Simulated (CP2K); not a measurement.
# revPBE-D3(BJ)/TZV2P-MOLOPT-PBE-GTH (core potential) run of SnHCl3O (SMILES [OH][Sn]([Cl])([Cl])[Cl])

Aim: the energy change on altering one bond length of SnHCl3O at revPBE-D3(BJ)/TZV2P-MOLOPT-PBE-GTH (core potential), from 2 runs. 

The results are computed with CP2K 2026.2.

5 further runs of the same task are left out: 3 that didn't finish, 2 set aside as unsound or not needed. Runs told in other sessions of the task aren't counted.

**1. The system as given**

SnHCl3O has 6 atoms, charge 0, and is taken as a singlet. As SMILES, `[OH][Sn]([Cl])([Cl])[Cl]`. Geometry: relaxed at PBE0-D4/def2-TZVP.

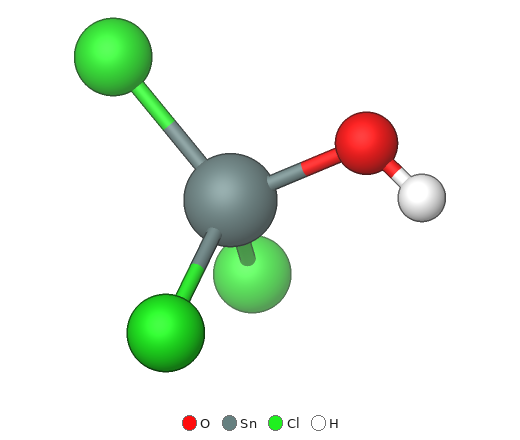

Viewed from a chosen angle; oxygen red, tin teal, chlorine green, hydrogen white.

**2. A single-point energy at revPBE-D3(BJ)/TZV2P-MOLOPT-PBE-GTH (core potential)**

mol.inp

```
&GLOBAL
    PROJECT_NAME mol
    RUN_TYPE ENERGY
    PRINT_LEVEL MEDIUM
&END GLOBAL
&FORCE_EVAL
    METHOD QUICKSTEP
    &DFT
        BASIS_SET_FILE_NAME BASIS_MOLOPT_UZH
        POTENTIAL_FILE_NAME POTENTIAL_UZH
        &QS
            METHOD GPW
            EPS_DEFAULT 1.0E-10
        &END QS
        &MGRID
            CUTOFF 400
            REL_CUTOFF 50
            NGRIDS 4
        &END MGRID
        &POISSON
            PERIODIC NONE
            POISSON_SOLVER MULTIPOLE
        &END POISSON
        &SCF
            SCF_GUESS ATOMIC
            EPS_SCF 1.0E-06
            MAX_SCF 150
            ADDED_MOS 3
            &DIAGONALIZATION
                ALGORITHM STANDARD
            &END DIAGONALIZATION
            &MIXING
                METHOD PULAY_MIXING
                ALPHA 0.4
                NBUFFER 8
            &END MIXING
        &END SCF
        &XC
            &XC_FUNCTIONAL
                &PBE
                    PARAMETRIZATION REVPBE
                &END PBE
            &END XC_FUNCTIONAL
            &VDW_POTENTIAL
                POTENTIAL_TYPE PAIR_POTENTIAL
                &PAIR_POTENTIAL
                    TYPE DFTD3(BJ)
                    PARAMETER_FILE_NAME dftd3.dat
                    REFERENCE_FUNCTIONAL revPBE
                    R_CUTOFF 15
                &END PAIR_POTENTIAL
            &END VDW_POTENTIAL
        &END XC
        &PRINT
            &MOMENTS
                PERIODIC F
                REFERENCE COM
                MAX_MOMENT 1
            &END MOMENTS
            &MO ON
                ENERGIES T
                OCCUPATION_NUMBERS T
                NDIGITS 6
                &EACH
                    QS_SCF 0
                &END EACH
                ADD_LAST NUMERIC
            &END MO
            &HIRSHFELD OFF
            &END HIRSHFELD
        &END PRINT
    &END DFT
    &SUBSYS
        &CELL
            ABC 10.3 10.1 9.9
            PERIODIC NONE
        &END CELL
        &COORD
            SCALED T
            O    0.40855825   0.54746535   0.64561111
            Sn   0.49848058   0.48028713   0.48869192
            Cl   0.66151942   0.34873267   0.56800505
            Cl   0.35990777   0.36045545   0.35438889
            Cl   0.58130583   0.65126733   0.36250000
            H    0.33848058   0.60657426   0.62338889
        &END COORD
        &KIND O
            BASIS_SET TZV2P-MOLOPT-PBE-GTH-q6
            POTENTIAL GTH-PBE-q6
        &END KIND
        &KIND Sn
            BASIS_SET TZV2P-MOLOPT-PBE-GTH-q14
            POTENTIAL GTH-PBE-q14
        &END KIND
        &KIND Cl
            BASIS_SET TZV2P-MOLOPT-PBE-GTH-q7
            POTENTIAL GTH-PBE-q7
        &END KIND
        &KIND H
            BASIS_SET TZV2P-MOLOPT-PBE-GTH-q1
            POTENTIAL GTH-PBE-q1
        &END KIND
    &END SUBSYS
&END FORCE_EVAL
```

On the command line:

```console
$ OMP_NUM_THREADS=1 cp2k.psmp -i mol.inp > mol.out 2>&1
```

Log:

```text
CP2K| version string:                                       CP2K version 2026.2
[...]
 GLOBAL| Method name                                                        CP2K
[...]
 GLOBAL| Run type                                                         ENERGY
[...]
 DFT| Spin restricted Kohn-Sham (RKS) calculation                            RKS
 DFT| Multiplicity                                                             1
[...]
 DFT| Charge                                                                   0
[...]
 FUNCTIONAL| PBE:
[...]
 QS| Method:                                                                 GPW
[...]
 QS| Density cutoff [a.u.]:                                                200.0
[...]
 QS| Relative density cutoff [a.u.]:                                        25.0
[...]
                             - Atoms:                                          6
[...]
                             - Spherical basis functions:                    171
[...]
 Number of electrons:                                                         42
[...]
     1 NoMix/Diag. 0.40E+00    1.2     1.34227102      -129.2384968754 -1.29E+02
[...]
    17 Pulay/Diag. 0.40E+00    1.4     0.00000095      -129.3135108199 -1.58E-08
  *** SCF run converged in    17 steps ***
[...]
  Overlap energy of the core charge distribution:               0.00000003630778
  Self energy of the core charge distribution:               -251.40895410054785
  Core Hamiltonian energy:                                     67.61008412205643
  Hartree energy:                                              75.48572555496078
  Exchange-correlation energy:                                -20.98457593073638
  Dispersion energy:                                           -0.01579050192573
  Total energy:                                              -129.31351081988493
[...]
                     Mulliken Population Analysis
 #  Atom  Element  Kind  Atomic population                           Net charge
       1     O        1          6.483529                             -0.483529
       2     Sn       2         12.670949                              1.329051
       3     Cl       3          7.325880                             -0.325880
       4     Cl       3          7.335389                             -0.335389
       5     Cl       3          7.334754                             -0.334754
       6     H        4          0.849500                              0.150500
 # Total charge                             42.000000                  0.000000
[...]
  Dipole moment [Debye]
    X= -0.1057560E+01 Y=  0.8655641E+00 Z=  0.3826958E-01  Total=      1.3671499
 ENERGY| Total FORCE_EVAL ( QS ) energy [hartree]           -129.313510819884925
[...]
```

Wall time 25 s (1 thread of Arm Neoverse V1, shared host); peak memory 1.3 GiB.

**3. The distorted shape**

mol.inp

```
&GLOBAL
 PROJECT_NAME mol
 RUN_TYPE ENERGY
 PRINT_LEVEL MEDIUM
&END GLOBAL

&FORCE_EVAL
 METHOD QUICKSTEP
 &DFT
  BASIS_SET_FILE_NAME BASIS_MOLOPT_UZH
  POTENTIAL_FILE_NAME POTENTIAL_UZH
  ! Quickstep
  &QS
   METHOD GPW
   EPS_DEFAULT 1.0E-10
  &END QS
  ! plane-wave cutoff in Ry
  &MGRID
   CUTOFF 400
   REL_CUTOFF 50
   NGRIDS 4
  &END MGRID
  &POISSON
   PERIODIC NONE
   POISSON_SOLVER MULTIPOLE
  &END POISSON
  &SCF
   SCF_GUESS ATOMIC
   EPS_SCF 1.0E-06
   MAX_SCF 150
   ADDED_MOS 3
   &DIAGONALIZATION
    ALGORITHM STANDARD
   &END DIAGONALIZATION
   &MIXING
    METHOD BROYDEN_MIXING
    ALPHA 0.3
    NBUFFER 4
   &END MIXING
  &END SCF
  ! functional
  &XC
   &XC_FUNCTIONAL
    &PBE
     PARAMETRIZATION REVPBE
    &END PBE
   &END XC_FUNCTIONAL
   &VDW_POTENTIAL
    POTENTIAL_TYPE PAIR_POTENTIAL
    &PAIR_POTENTIAL
     TYPE DFTD3(BJ)
     PARAMETER_FILE_NAME dftd3.dat
     REFERENCE_FUNCTIONAL revPBE
     R_CUTOFF 15
    &END PAIR_POTENTIAL
   &END VDW_POTENTIAL
  &END XC
  ! extra output
  &PRINT
   &MOMENTS
    PERIODIC F
    REFERENCE COM
    MAX_MOMENT 1
   &END MOMENTS
   &MO ON
    ENERGIES T
    OCCUPATION_NUMBERS T
    NDIGITS 6
    &EACH
     QS_SCF 0
    &END EACH
    ADD_LAST NUMERIC
   &END MO
   &HIRSHFELD OFF
   &END HIRSHFELD
  &END PRINT
 &END DFT
 &SUBSYS
  ! box in angstrom
  &CELL
   ABC 10.5 10.3 10.3
   PERIODIC NONE
  &END CELL
  &COORD
   O     -0.246110     0.840590     1.762480
   Sn     0.680090     0.162090     0.208980
   Cl     2.359390    -1.166610     0.994180
   Cl    -1.175400    -1.411300    -1.519500
   Cl     1.533190     1.888990    -1.040320
   H     -0.967910     1.437590     1.542480
  &END COORD
  &TOPOLOGY
   &CENTER_COORDINATES
   &END CENTER_COORDINATES
  &END TOPOLOGY
  &KIND O
   BASIS_SET TZV2P-MOLOPT-PBE-GTH-q6
   POTENTIAL GTH-PBE-q6
  &END KIND
  &KIND Sn
   BASIS_SET TZV2P-MOLOPT-PBE-GTH-q14
   POTENTIAL GTH-PBE-q14
  &END KIND
  &KIND Cl
   BASIS_SET TZV2P-MOLOPT-PBE-GTH-q7
   POTENTIAL GTH-PBE-q7
  &END KIND
  &KIND H
   BASIS_SET TZV2P-MOLOPT-PBE-GTH-q1
   POTENTIAL GTH-PBE-q1
  &END KIND
 &END SUBSYS
&END FORCE_EVAL
```

On the command line:

```console
$ OMP_NUM_THREADS=1 cp2k.psmp mol.inp > mol.out
```

Log:

```text
CP2K| version string:                                       CP2K version 2026.2
[...]
 GLOBAL| Method name                                                        CP2K
[...]
 GLOBAL| Run type                                                         ENERGY
[...]
 DFT| Spin restricted Kohn-Sham (RKS) calculation                            RKS
 DFT| Multiplicity                                                             1
[...]
 DFT| Charge                                                                   0
[...]
 FUNCTIONAL| PBE:
[...]
 QS| Method:                                                                 GPW
[...]
 QS| Density cutoff [a.u.]:                                                200.0
[...]
 QS| Relative density cutoff [a.u.]:                                        25.0
[...]
                             - Atoms:                                          6
[...]
                             - Spherical basis functions:                    171
[...]
 Number of electrons:                                                         42
[...]
     1 NoMix/Diag. 0.30E+00    1.4     1.29390029      -129.1351073421 -1.29E+02
[...]
    24 Broy./Diag. 0.30E+00    1.6     0.00000055      -129.2712868304 -1.40E-06
  *** SCF run converged in    24 steps ***
[...]
  Overlap energy of the core charge distribution:               0.00000003530748
  Self energy of the core charge distribution:               -251.40895410054785
  Core Hamiltonian energy:                                     67.38073153690189
  Hartree energy:                                              75.65755991527766
  Exchange-correlation energy:                                -20.88641424548376
  Dispersion energy:                                           -0.01420997180973
  Total energy:                                              -129.27128683035428
[...]
                     Mulliken Population Analysis
 #  Atom  Element  Kind  Atomic population                           Net charge
       1     O        1          6.451810                             -0.451810
       2     Sn       2         12.745317                              1.254683
       3     Cl       3          7.287593                             -0.287593
       4     Cl       3          7.377106                             -0.377106
       5     Cl       3          7.295140                             -0.295140
       6     H        4          0.843035                              0.156965
 # Total charge                             42.000000                 -0.000000
[...]
  Dipole moment [Debye]
    X=  0.7631653E+00 Y=  0.2425205E+01 Z=  0.1660919E+01  Total=      3.0368889
 ENERGY| Total FORCE_EVAL ( QS ) energy [hartree]           -129.271286830354285
[...]
```

It took 38 s on 1 thread of Arm Neoverse V1, shared host; peak memory 1.2 GiB.

**4. Outcome**

Level: revPBE-D3(BJ)/TZV2P-MOLOPT-PBE-GTH (core potential).

| quantity | value |
| --- | --- |
| first shape: total energy | -129.31351 Eh |
| first shape: dipole moment | 1.37 D |
| first shape: HOMO energy | -7.95 eV |
| first shape: LUMO energy | -3.80 eV |
| first shape: HOMO–LUMO gap | 4.15 eV |
| first shape: dispersion energy | -41.46 kJ/mol |
| distorted shape: total energy | -129.27129 Eh |
| distorted shape: dipole moment | 3.04 D |
| distorted shape: HOMO energy | -6.98 eV |
| distorted shape: LUMO energy | -5.37 eV |
| distorted shape: HOMO–LUMO gap | 1.61 eV |
| distorted shape: dispersion energy | -37.31 kJ/mol |
| energy change with the Sn2–Cl4 bond stretched from 2.296 to 2.984 Å | 1.149 eV |

In words: With the Sn2–Cl4 bond stretched from 2.296 to 2.984 Å the energy rises by 1.15 eV (26 kcal/mol). The first shape isn't relaxed at this level, so the change isn't measured from a minimum.
